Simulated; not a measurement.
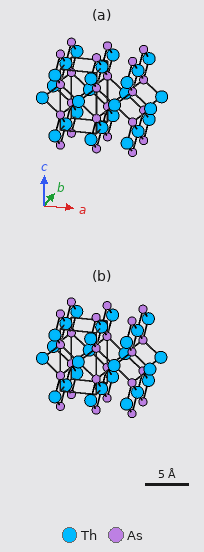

The structure of a crystal of ThAs (built on the PtS type) (coarse preliminary run) before (top) and after (bottom) a relaxation, at one scale.

Style: ball-and-stick. Shown: the cell of the calculation, repeated 2 × 1 × 1 with one cell outlined, slightly off an axis.

Case: volume 36.079 Å^3/atom.

Method: DFT PBE, scalar-relativistic, plane waves, PAW. Settings: plane-wave cutoff 420 eV; k-point mesh 4 × 4 × 4; occupations gaussian; smearing width 0.05 eV; no spin polarisation; cell relaxed at fixed volume; force threshold 0.04 eV/Å; at most 40 steps.

Q: Describe what moved and what it gained.

A: The energy falls by 1.7 meV per atom in 1 accepted move (2 points after the start). All forces vanish by symmetry, so only the cell relaxes. The pressure goes from −0.03 to −0.25 GPa. The SCF was repeated once at an unchanged geometry on a basis and grid sized afresh for the cell, which shifted the energy by less than 0.05 meV per atom at most. No atom moves by more than 0.005 Å relative to the cell. The drawn cell changes at constant volume: a = b 4.392 → 4.356 Å (−0.8 %), c 7.481 → 7.605 Å (+1.7 %). Near-neighbour distances that change, for instance: As–Th 2.885 → 2.891 Å. The space group stays P4_2/mmc (No. 131).

Run time: a run of the PBE fixed-volume relaxation behind this (4 atoms in its input) took 4.3 s of wall time on 2 threads of AMD EPYC 9R45 (Zen 5). Command: `dft run input.yaml --threads 2 --pin off --max-ram 3072MiB --backend cpu --events-out ev --progress --plain --runs-dir out`. The host was shared, so the time is rough. The program was a development build.
